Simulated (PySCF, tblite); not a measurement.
# C₃H₉PS: changes of charge, part 2 of 4

tblite 0.8.0 and PySCF 2.14.0. Atoms count from 0. The steps go on from the part before.

### Step 10. Relaxing the molecule at PBE0-D3(BJ)/def2-SVP

This step treats C3H9PS+ (doublet), labelled `CP(C)(C)=[S+]` (the label fixes atoms and charge, not where charge and spin sit).

What the job is given:

```
{"job": {"xc": "PBE0", "basis": "def2-SVP", "d3": "d3bj", "grid": 1, "kind": "geom"}, "charge": 1, "multiplicity": 2}
C     -0.457798     1.578755    -0.515101
P      0.111916     0.124692     0.417514
C      1.563348    -0.592229    -0.412234
C     -1.219818    -1.112639     0.478804
S      0.614990     0.683712     2.312874
H     -0.710390     1.280308    -1.531678
H     -1.337565     2.005418    -0.033924
H      0.331246     2.329805    -0.543775
H      1.909036    -1.466311     0.139083
H      1.292058    -0.887218    -1.425008
H      2.366359     0.143316    -0.452342
H     -1.491826    -1.401907    -0.535314
H     -2.090795    -0.692630     0.981116
H     -0.882312    -1.991408     1.027634
```

The program printed:

```text
step   0  E = -858.30758124  max force = 0.017592
step   1  E = -858.30936887  max force = 0.003869
step   2  E = -858.30954962  max force = 0.001067
step   3  E = -858.30958887  max force = 0.000579
step   4  E = -858.30959290  max force = 0.000700
step   5  E = -858.30960392  max force = 0.000104
optimisation converged
```

Wall time 84 s (1 thread of Arm Neoverse V1, shared host); peak memory 0.52 GiB.

Along the way:

```
step  energy from step 0 (eV)  largest force component (eV/Å)
   0                   0.0000                          0.9046
   1                  -0.0486                          0.1990
   2                  -0.0536                          0.0549
   3                  -0.0546                          0.0298
   4                  -0.0547                          0.0360
   5                  -0.0550                          0.0053
```

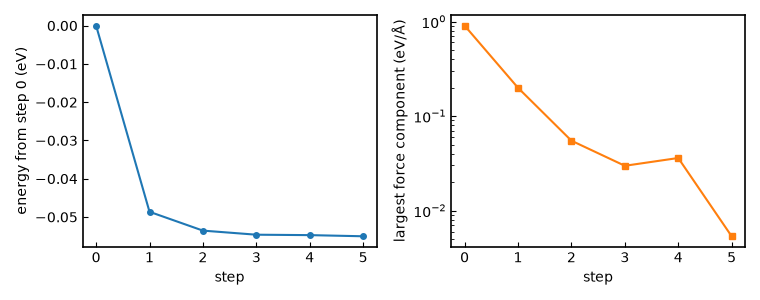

Energy and largest force along the relaxation.

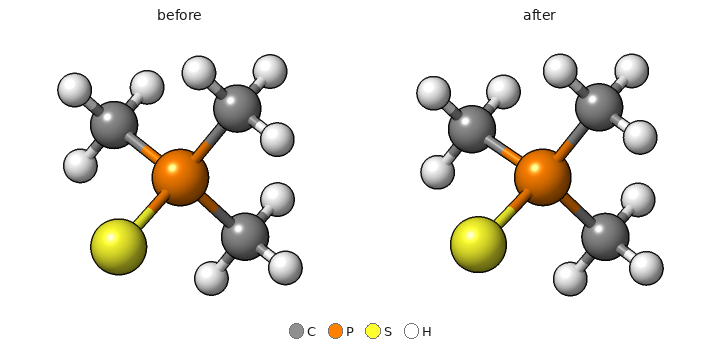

The geometry before (left) and after (right).

Distances of close pairs at the start and the end, largest changes first:

```
  bond  before (Å)  after (Å)  change (Å)
 P1–S4       2.039      2.066      +0.026
 P1–C2       1.819      1.798      -0.021
 P1–C3       1.819      1.798      -0.021
 C0–P1       1.819      1.804      -0.015
 C0–H5       1.089      1.102      +0.013
C3–H11       1.089      1.101      +0.012
 C2–H9       1.089      1.101      +0.012
C3–H13       1.090      1.100      +0.010
```

The end geometry stands in the next job.

```csv
at the end point,value
point group (found at 0.08 Å tolerance),Cs
"rotational constants (GHz, main isotopes)","3.419, 2.326, 2.324"
⟨S²⟩,0.754
```

### Step 11. Harmonic vibrations (C₃H₉PS+ (doublet), CP(C)(C)=[S+]): PBE0-D3(BJ)/def2-SVP

What the job is given:

```
{"job": {"xc": "PBE0", "basis": "def2-SVP", "d3": "d3bj", "grid": 2, "kind": "hessian"}, "charge": 1, "multiplicity": 2}
C     -0.443838     1.593800    -0.433787
P      0.119967     0.091743     0.390903
C      1.531867    -0.605000    -0.477428
C     -1.211384    -1.113863     0.470411
S      0.670693     0.700418     2.286335
H     -0.744975     1.325058    -1.459324
H     -1.306027     2.016919     0.101467
H      0.371723     2.330184    -0.472707
H      1.896072    -1.492682     0.060569
H      1.226249    -0.897600    -1.494402
H      2.335865     0.143177    -0.527320
H     -1.500484    -1.405895    -0.551468
H     -2.072693    -0.672774     0.992356
H     -0.872667    -2.004586     1.019867
```

The program printed:

```text
coarse grid: 12088 points
cycle   1  E = -858.1764512354  dE =  5.688e-01  |g| = 2.768e-01  |ddm| = 2.541e+00
cycle   2  E = -858.1714611702  dE =  4.990e-03  |g| = 2.976e-01  |ddm| = 6.916e-01
cycle   3  E = -858.2197383720  dE = -4.828e-02  |g| = 2.490e-02  |ddm| = 3.876e-01
cycle   4  E = -858.2200221225  dE = -2.838e-04  |g| = 1.517e-02  |ddm| = 5.417e-02
cycle   5  E = -858.2201625201  dE = -1.404e-04  |g| = 2.846e-03  |ddm| = 2.570e-02
cycle   6  E = -858.2201685669  dE = -6.047e-06  |g| = 8.699e-04  |ddm| = 4.766e-03
final grid: 105648 points
cycle   7  E = -858.3095869178  dE = -2.056e-05  |g| = 5.928e-03  |ddm| = 2.009e-02
cycle   8  E = -858.3095808837  dE =  6.034e-06  |g| = 6.768e-03  |ddm| = 1.292e-02
cycle   9  E = -858.3096059456  dE = -2.506e-05  |g| = 3.190e-04  |ddm| = 7.259e-03
cycle  10  E = -858.3096060064  dE = -6.076e-08  |g| = 1.038e-04  |ddm| = 6.017e-04
cycle  11  E = -858.3096060144  dE = -7.973e-09  |g| = 2.552e-05  |ddm| = 1.920e-04
cycle  12  E = -858.3096060152  dE = -8.938e-10  |g| = 9.090e-06  |ddm| = 6.645e-05
cycle  13  E = -858.3096060156  dE = -3.256e-10  |g| = 5.273e-06  |ddm| = 4.438e-05
cycle  14  E = -858.3096060158  dE = -2.356e-10  |g| = 4.555e-06  |ddm| = 3.823e-05
cycle  15  E = -858.3096060160  dE = -1.844e-10  |g| = 4.279e-06  |ddm| = 3.208e-05
cycle  16  E = -858.3096060163  dE = -3.104e-10  |g| = 4.105e-06  |ddm| = 5.438e-05
cycle  17  E = -858.3096060169  dE = -5.944e-10  |g| = 3.877e-06  |ddm| = 1.116e-04
cycle  18  E = -858.3096060184  dE = -1.508e-09  |g| = 3.205e-06  |ddm| = 3.289e-04
cycle  19  E = -858.3096060205  dE = -2.065e-09  |g| = 1.520e-06  |ddm| = 7.664e-04
cycle  20  E = -858.3096060207  dE = -2.424e-10  |g| = 9.580e-07  |ddm| = 2.728e-04
cycle  21  E = -858.3096060207  dE = -2.274e-11  |g| = 2.819e-07  |ddm| = 9.330e-05
converged SCF energy = -858.3096060207

mode    cm-1
  1     145.6
  2     182.3
  3     190.8
  4     205.1
  5     212.1
  6     253.1
  7     254.2
  8     257.5
  9     515.7
 10     680.2
 11     754.8
 12     770.6
 13     788.0
 14     792.2
 15     842.8
 16     966.0
 17     966.5
 18     973.3
 19    1298.3
 20    1299.2
 21    1322.5
 22    1397.0
 23    1405.8
 24    1412.0
 25    1413.6
 26    1419.3
 27    1436.1
 28    3064.5
 29    3065.4
 30    3067.5
 31    3181.8
 32    3183.1
 33    3185.4
 34    3197.3
 35    3198.1
 36    3201.0
ZPE 302.051  H(298)-E 325.859  G(298)-E 216.614 kJ/mol  S 366.41 J/(mol K)
```

Wall time 11 min (1 thread of Arm Neoverse V1, shared host); peak memory 2 GiB.

Zero-point energy 302.05 kJ/mol (xTB gave 291.48).

### Step 12. Single point (C₃H₉PS): wB97X-D3(BJ)/ma-def2-TZVP

Geometry: PBE0-D3(BJ)/def2-SVP, that of another charge or spin state.

The job, as its differences from that of step 11:

```diff
@@ -1,2 +1,2 @@
-{"job": {"xc": "PBE0", "basis": "def2-SVP", "d3": "d3bj", "grid": 2, "kind": "hessian"}, "charge": 1, "multiplicity": 2}
+{"job": {"kind": "sp", "xc": "wB97X", "basis": "ma-def2-TZVP", "d3": "d3bj", "grid": 2}, "charge": 0, "multiplicity": 1}
 C     -0.443838     1.593800    -0.433787
```

The program printed:

```text
coarse grid: 12088 points
cycle   1  E = -859.4199889274  dE =  5.211e-01  |g| = 5.066e-01  |ddm| = 2.497e+00
cycle   2  E = -859.4491511395  dE = -2.916e-02  |g| = 4.824e-01  |ddm| = 1.243e+00
cycle   3  E = -859.5095622635  dE = -6.041e-02  |g| = 4.535e-02  |ddm| = 5.437e-01
cycle   4  E = -859.5101562077  dE = -5.939e-04  |g| = 1.690e-02  |ddm| = 6.177e-02
cycle   5  E = -859.5102517722  dE = -9.556e-05  |g| = 5.618e-03  |ddm| = 2.265e-02
cycle   6  E = -859.5102625600  dE = -1.079e-05  |g| = 8.596e-04  |ddm| = 8.523e-03
cycle   7  E = -859.5102634210  dE = -8.610e-07  |g| = 2.595e-04  |ddm| = 4.108e-03
final grid: 105648 points
cycle   8  E = -859.5046869902  dE = -3.995e-05  |g| = 3.122e-03  |ddm| = 4.194e-02
cycle   9  E = -859.5046883398  dE = -1.350e-06  |g| = 2.130e-03  |ddm| = 4.465e-03
cycle  10  E = -859.5046893103  dE = -9.705e-07  |g| = 1.862e-04  |ddm| = 1.740e-03
cycle  11  E = -859.5046893228  dE = -1.252e-08  |g| = 1.094e-04  |ddm| = 5.077e-04
cycle  12  E = -859.5046893263  dE = -3.536e-09  |g| = 2.296e-05  |ddm| = 1.520e-04
converged SCF energy = -859.5046893263
```

Wall time 17 s (1 thread of Arm Neoverse V1, shared host); peak memory 1 GiB.

### Step 13. Single point (C3H9PS+ (doublet), CP(C)(C)=[S+]): wB97X-D3(BJ)/ma-def2-TZVP

Geometry: PBE0-D3(BJ)/def2-SVP.

The job, as its differences from that of step 12:

```diff
@@ -1,2 +1,2 @@
-{"job": {"kind": "sp", "xc": "wB97X", "basis": "ma-def2-TZVP", "d3": "d3bj", "grid": 2}, "charge": 0, "multiplicity": 1}
+{"job": {"kind": "sp", "xc": "wB97X", "basis": "ma-def2-TZVP", "d3": "d3bj", "grid": 2}, "charge": 1, "multiplicity": 2}
 C     -0.443838     1.593800    -0.433787
```

The program printed:

```text
final grid: 105648 points
cycle   1  E = -859.2056541313  dE = -4.695e-02  |g| = 1.678e-01  |ddm| = 5.783e-01
cycle   2  E = -859.2144844542  dE = -8.830e-03  |g| = 1.004e-01  |ddm| = 2.860e-01
cycle   3  E = -859.2180210821  dE = -3.537e-03  |g| = 8.323e-03  |ddm| = 8.831e-02
cycle   4  E = -859.2180874252  dE = -6.634e-05  |g| = 3.922e-03  |ddm| = 1.188e-02
cycle   5  E = -859.2181058519  dE = -1.843e-05  |g| = 1.217e-03  |ddm| = 7.026e-03
cycle   6  E = -859.2181087467  dE = -2.895e-06  |g| = 3.874e-04  |ddm| = 3.010e-03
cycle   7  E = -859.2181089847  dE = -2.380e-07  |g| = 1.922e-04  |ddm| = 7.314e-04
cycle   8  E = -859.2181090486  dE = -6.389e-08  |g| = 4.774e-05  |ddm| = 4.365e-04
cycle   9  E = -859.2181090539  dE = -5.303e-09  |g| = 1.952e-05  |ddm| = 1.296e-04
converged SCF energy = -859.2181090539
```

It took 30 s on 1 thread of Arm Neoverse V1, shared host; peak memory 1.3 GiB.

### Step 14. Single point (C3H9PS): wB97X-D3(BJ)/ma-def2-TZVP in dichloromethane

Geometry: PBE0-D3(BJ)/def2-SVP.

What the job is given:

```
{"job": {"kind": "sp", "xc": "wB97X", "basis": "ma-def2-TZVP", "d3": "d3bj", "grid": 2, "solvent": "dichloromethane"}, "charge": 0, "multiplicity": 1}
C     -0.451193     1.527582    -0.509091
P      0.144399     0.159828     0.539102
C      1.514798    -0.576636    -0.411187
C     -1.185077    -1.084683     0.456787
S      0.629001     0.694228     2.349306
H     -0.695205     1.190929    -1.527854
H     -1.341118     1.963568    -0.034001
H      0.331395     2.298249    -0.544781
H      1.872577    -1.463510     0.130108
H      1.207489    -0.855618    -1.430236
H      2.334457     0.154164    -0.452513
H     -1.428061    -1.356846    -0.581330
H     -2.073965    -0.673521     0.955217
H     -0.859690    -1.975126     1.012455
```

The program printed:

```text
final grid: 105648 points
cycle   1  E = -859.5309596440  dE = -2.250e-03  |g| = 3.015e-02  |ddm| = 1.919e-01
cycle   2  E = -859.5312636414  dE = -3.040e-04  |g| = 1.986e-02  |ddm| = 7.906e-02
cycle   3  E = -859.5313731218  dE = -1.095e-04  |g| = 4.951e-03  |ddm| = 2.628e-02
cycle   4  E = -859.5313931801  dE = -2.006e-05  |g| = 1.274e-03  |ddm| = 2.546e-02
cycle   5  E = -859.5313944635  dE = -1.283e-06  |g| = 3.703e-04  |ddm| = 6.984e-03
cycle   6  E = -859.5313945301  dE = -6.663e-08  |g| = 8.956e-05  |ddm| = 1.505e-03
cycle   7  E = -859.5313945371  dE = -7.001e-09  |g| = 2.076e-05  |ddm| = 6.246e-04
converged SCF energy = -859.5313945371
```

Run time: 16 s. Hardware: 1 thread of Arm Neoverse V1, shared host; peak memory 1.4 GiB.

### Step 15. Single point (C₃H₉PS+ (doublet), CP(C)(C)=[S+]): wB97X-D3(BJ)/ma-def2-TZVP in dichloromethane

Geometry: PBE0-D3(BJ)/def2-SVP.

What the job is given:

```
{"job": {"kind": "sp", "xc": "wB97X", "basis": "ma-def2-TZVP", "d3": "d3bj", "grid": 2, "solvent": "dichloromethane"}, "charge": 1, "multiplicity": 2}
C     -0.443838     1.593800    -0.433787
P      0.119967     0.091743     0.390903
C      1.531867    -0.605000    -0.477428
C     -1.211384    -1.113863     0.470411
S      0.670693     0.700418     2.286335
H     -0.744975     1.325058    -1.459324
H     -1.306027     2.016919     0.101467
H      0.371723     2.330184    -0.472707
H      1.896072    -1.492682     0.060569
H      1.226249    -0.897600    -1.494402
H      2.335865     0.143177    -0.527320
H     -1.500484    -1.405895    -0.551468
H     -2.072693    -0.672774     0.992356
H     -0.872667    -2.004586     1.019867
```

The program printed:

```text
final grid: 105648 points
cycle   1  E = -859.2984831125  dE = -8.697e-04  |g| = 1.708e-02  |ddm| = 1.199e-01
cycle   2  E = -859.2985985103  dE = -1.154e-04  |g| = 1.140e-02  |ddm| = 4.338e-02
cycle   3  E = -859.2986662418  dE = -6.773e-05  |g| = 1.492e-03  |ddm| = 1.139e-02
cycle   4  E = -859.2986691020  dE = -2.860e-06  |g| = 4.464e-04  |ddm| = 7.521e-03
cycle   5  E = -859.2986693703  dE = -2.683e-07  |g| = 7.415e-05  |ddm| = 2.525e-03
cycle   6  E = -859.2986693814  dE = -1.106e-08  |g| = 2.361e-05  |ddm| = 4.273e-04
cycle   7  E = -859.2986693824  dE = -1.064e-09  |g| = 1.033e-05  |ddm| = 6.849e-05
converged SCF energy = -859.2986693824
```

Wall time 26 s (1 thread of Arm Neoverse V1, shared host); peak memory 1.3 GiB.

### Step 16. Changes of charge: wB97X-D3(BJ)/ma-def2-TZVP

This step combines the energies above: geometries from PBE0-D3(BJ)/def2-SVP, zero-point and thermal terms from PBE0-D3(BJ)/def2-SVP.

What the job is given:

```
{"job": {"kind": "rx", "dirs": [1], "geom": {"xc": "PBE0", "basis": "def2-SVP", "d3": "d3bj", "grid": 1}, "hess": 1, "level": {"xc": "wB97X", "basis": "ma-def2-TZVP", "d3": "d3bj", "solvents": ["dichloromethane"]}}, "charge": 0, "multiplicity": 1}
C     -0.451193     1.527582    -0.509091
P      0.144399     0.159828     0.539102
C      1.514798    -0.576636    -0.411187
C     -1.185077    -1.084683     0.456787
S      0.629001     0.694228     2.349306
H     -0.695205     1.190929    -1.527854
H     -1.341118     1.963568    -0.034001
H      0.331395     2.298249    -0.544781
H      1.872577    -1.463510     0.130108
H      1.207489    -0.855618    -1.430236
H      2.334457     0.154164    -0.452513
H     -1.428061    -1.356846    -0.581330
H     -2.073965    -0.673521     0.955217
H     -0.859690    -1.975126     1.012455
```

Output (the driver's rows laid out field by field):

```text
ionisation and electron attachment, wB97X-D3(BJ)/ma-def2-TZVP // PBE0-D3(BJ)/def2-SVP

row 1
  change                  oxidation
  charge                  1
  multiplicity            2
  vertical_ev             8.4424
  vertical_s2             0.754
  formula                 C3H9PS
  smiles                  CP(C)(C)=[S+]
  kept                    yes
  pieces                  1
  point_group             Cs
  adiabatic_electronic_ev 8.1496
  adiabatic_ev            8.1344
  free_energy_ev          8.0776
  s2                      0.754
  bonds_moved             1 4 1.949 2.066; 1 3 1.823 1.798; 1 2 1.823 1.798; 0 1 1.823 1.804
  spin_on                 4 S 0.981
  charge_moved            4 S 0.653
  vertical_back_ev        7.7982
  relaxation_parent_ev    0.3514
  relaxation_ion_ev       0.2928
  reorganisation_ev       0.6442
  solution                solvent dichloromethane, absolute_potential_v 6.2607, solvation_parent_kj -36.21, solvation_ion_kj -211.51
```

Run time: 21 min. Hardware: 1 thread of Arm Neoverse V1, shared host; peak memory 1.3 GiB.

Energy taken up on oxidation, or given off on reduction (eV; adiabatic with zero-point energy):

| change | product | vertical | adiabatic | free energy | reorganisation | ⟨S²⟩ |
| --- | --- | --- | --- | --- | --- | --- |
| oxidation (multiplicity 2) | CP(C)(C)=[S+] | 8.44 | 8.13 | 8.08 | 0.64 | 0.75 |

On oxidation to multiplicity 2 charge changes most on S4 (+0.65 e); the spin sits on S4 (0.98); the bond P1–S4 goes from 1.949 to 2.066 Å; the absolute potential is 6.26 V in dichloromethane.

### Step 17. Single point (C₃H₉PS): wB97M-D3(BJ)/ma-def2-TZVP

Geometry: PBE0-D3(BJ)/def2-SVP.

The job, as its differences from that of step 16:

```diff
@@ -1,2 +1,2 @@
-{"job": {"kind": "rx", "dirs": [1], "geom": {"xc": "PBE0", "basis": "def2-SVP", "d3": "d3bj", "grid": 1}, "hess": 1, "level": {"xc": "wB97X", "basis": "ma-def2-TZVP", "d3": "d3bj", "solvents": ["dichloromethane"]}}, "charge": 0, "multiplicity": 1}
+{"job": {"kind": "sp", "xc": "wB97M", "basis": "ma-def2-TZVP", "d3": "d3bj", "grid": 3}, "charge": 0, "multiplicity": 1}
 C     -0.451193     1.527582    -0.509091
```

The program printed:

```text
coarse grid: 50520 points
cycle   1  E = -859.4613527418  dE =  5.959e-01  |g| = 4.421e-01  |ddm| = 2.501e+00
cycle   2  E = -859.4841828833  dE = -2.283e-02  |g| = 4.090e-01  |ddm| = 9.916e-01
cycle   3  E = -859.5262371147  dE = -4.205e-02  |g| = 4.451e-02  |ddm| = 4.225e-01
cycle   4  E = -859.5267405898  dE = -5.035e-04  |g| = 1.665e-02  |ddm| = 5.495e-02
cycle   5  E = -859.5268206053  dE = -8.002e-05  |g| = 4.440e-03  |ddm| = 2.232e-02
cycle   6  E = -859.5268269370  dE = -6.332e-06  |g| = 6.533e-04  |ddm| = 7.951e-03
final grid: 168688 points
cycle   7  E = -859.5267319013  dE = -3.153e-07  |g| = 3.329e-04  |ddm| = 3.996e-03
cycle   8  E = -859.5267319387  dE = -3.743e-08  |g| = 2.435e-04  |ddm| = 9.874e-04
cycle   9  E = -859.5267319539  dE = -1.526e-08  |g| = 4.657e-05  |ddm| = 2.785e-04
cycle  10  E = -859.5267319559  dE = -1.976e-09  |g| = 2.506e-05  |ddm| = 2.611e-04
converged SCF energy = -859.5267319559
```

It took 36 s on 1 thread of Arm Neoverse V1, shared host; peak memory 1.2 GiB.

### Step 18. Single point (C3H9PS+ (doublet)): wB97M-D3(BJ)/ma-def2-TZVP

Geometry: PBE0-D3(BJ)/def2-SVP, that of another charge or spin state.

The job, as its differences from that of step 17:

```diff
@@ -1,2 +1,2 @@
-{"job": {"kind": "sp", "xc": "wB97M", "basis": "ma-def2-TZVP", "d3": "d3bj", "grid": 3}, "charge": 0, "multiplicity": 1}
+{"job": {"kind": "sp", "xc": "wB97M", "basis": "ma-def2-TZVP", "d3": "d3bj", "grid": 3}, "charge": 1, "multiplicity": 2}
 C     -0.451193     1.527582    -0.509091
```

The program printed:

```text
final grid: 168688 points
cycle   1  E = -859.2018252599  dE = -4.122e-02  |g| = 1.710e-01  |ddm| = 5.542e-01
cycle   2  E = -859.2106978225  dE = -8.873e-03  |g| = 1.106e-01  |ddm| = 3.003e-01
cycle   3  E = -859.2155876733  dE = -4.890e-03  |g| = 1.075e-02  |ddm| = 1.007e-01
cycle   4  E = -859.2156816305  dE = -9.396e-05  |g| = 4.485e-03  |ddm| = 1.153e-02
cycle   5  E = -859.2157133404  dE = -3.171e-05  |g| = 1.388e-03  |ddm| = 8.226e-03
cycle   6  E = -859.2157208378  dE = -7.497e-06  |g| = 5.914e-04  |ddm| = 4.350e-03
cycle   7  E = -859.2157217700  dE = -9.323e-07  |g| = 3.166e-04  |ddm| = 1.340e-03
cycle   8  E = -859.2157220316  dE = -2.615e-07  |g| = 9.075e-05  |ddm| = 8.414e-04
cycle   9  E = -859.2157220555  dE = -2.393e-08  |g| = 3.055e-05  |ddm| = 3.149e-04
cycle  10  E = -859.2157220568  dE = -1.306e-09  |g| = 1.268e-05  |ddm| = 5.625e-05
converged SCF energy = -859.2157220568
```

Run time: 90 s. Hardware: 1 thread of Arm Neoverse V1, shared host; peak memory 1.3 GiB.

### Step 19. Single point (C₃H₉PS): wB97M-D3(BJ)/ma-def2-TZVP

Geometry: PBE0-D3(BJ)/def2-SVP, that of another charge or spin state.

What the job is given:

```
{"job": {"kind": "sp", "xc": "wB97M", "basis": "ma-def2-TZVP", "d3": "d3bj", "grid": 3}, "charge": 0, "multiplicity": 1}
C     -0.443838     1.593800    -0.433787
P      0.119967     0.091743     0.390903
C      1.531867    -0.605000    -0.477428
C     -1.211384    -1.113863     0.470411
S      0.670693     0.700418     2.286335
H     -0.744975     1.325058    -1.459324
H     -1.306027     2.016919     0.101467
H      0.371723     2.330184    -0.472707
H      1.896072    -1.492682     0.060569
H      1.226249    -0.897600    -1.494402
H      2.335865     0.143177    -0.527320
H     -1.500484    -1.405895    -0.551468
H     -2.072693    -0.672774     0.992356
H     -0.872667    -2.004586     1.019867
```

The program printed:

```text
coarse grid: 50520 points
cycle   1  E = -859.4252658082  dE =  5.613e-01  |g| = 4.994e-01  |ddm| = 2.495e+00
cycle   2  E = -859.4469258829  dE = -2.166e-02  |g| = 5.017e-01  |ddm| = 1.352e+00
cycle   3  E = -859.5137091029  dE = -6.678e-02  |g| = 4.481e-02  |ddm| = 6.060e-01
cycle   4  E = -859.5142589116  dE = -5.498e-04  |g| = 1.833e-02  |ddm| = 6.288e-02
cycle   5  E = -859.5143646329  dE = -1.057e-04  |g| = 5.233e-03  |ddm| = 2.429e-02
cycle   6  E = -859.5143748348  dE = -1.020e-05  |g| = 8.506e-04  |ddm| = 8.763e-03
cycle   7  E = -859.5143756941  dE = -8.593e-07  |g| = 2.767e-04  |ddm| = 3.999e-03
final grid: 168688 points
cycle   8  E = -859.5143012632  dE = -1.323e-07  |g| = 2.102e-04  |ddm| = 4.428e-03
cycle   9  E = -859.5143012807  dE = -1.752e-08  |g| = 1.437e-04  |ddm| = 1.200e-03
cycle  10  E = -859.5143012866  dE = -5.910e-09  |g| = 3.403e-05  |ddm| = 2.767e-04
converged SCF energy = -859.5143012866
```

It took 33 s on 1 thread of Arm Neoverse V1, shared host; peak memory 1.2 GiB.

### Step 20. Single point (C3H9PS+ (doublet), CP(C)(C)=[S+]): wB97M-D3(BJ)/ma-def2-TZVP

Geometry: PBE0-D3(BJ)/def2-SVP.

The job, as its differences from that of step 19:

```diff
@@ -1,2 +1,2 @@
-{"job": {"kind": "sp", "xc": "wB97M", "basis": "ma-def2-TZVP", "d3": "d3bj", "grid": 3}, "charge": 0, "multiplicity": 1}
+{"job": {"kind": "sp", "xc": "wB97M", "basis": "ma-def2-TZVP", "d3": "d3bj", "grid": 3}, "charge": 1, "multiplicity": 2}
 C     -0.443838     1.593800    -0.433787
```

The program printed:

```text
final grid: 168688 points
cycle   1  E = -859.2119017788  dE = -4.431e-02  |g| = 1.766e-01  |ddm| = 6.023e-01
cycle   2  E = -859.2214950874  dE = -9.593e-03  |g| = 1.114e-01  |ddm| = 3.265e-01
cycle   3  E = -859.2263009086  dE = -4.806e-03  |g| = 9.003e-03  |ddm| = 1.085e-01
cycle   4  E = -859.2263672444  dE = -6.634e-05  |g| = 3.937e-03  |ddm| = 1.145e-02
cycle   5  E = -859.2263858425  dE = -1.860e-05  |g| = 1.197e-03  |ddm| = 6.778e-03
cycle   6  E = -859.2263891666  dE = -3.324e-06  |g| = 4.392e-04  |ddm| = 3.278e-03
cycle   7  E = -859.2263894585  dE = -2.920e-07  |g| = 1.930e-04  |ddm| = 7.554e-04
cycle   8  E = -859.2263895372  dE = -7.870e-08  |g| = 4.882e-05  |ddm| = 4.864e-04
cycle   9  E = -859.2263895424  dE = -5.197e-09  |g| = 1.946e-05  |ddm| = 1.353e-04
converged SCF energy = -859.2263895424
```

Run time: 81 s. Hardware: 1 thread of Arm Neoverse V1, shared host; peak memory 1.3 GiB.

[end of part 2 of 4]
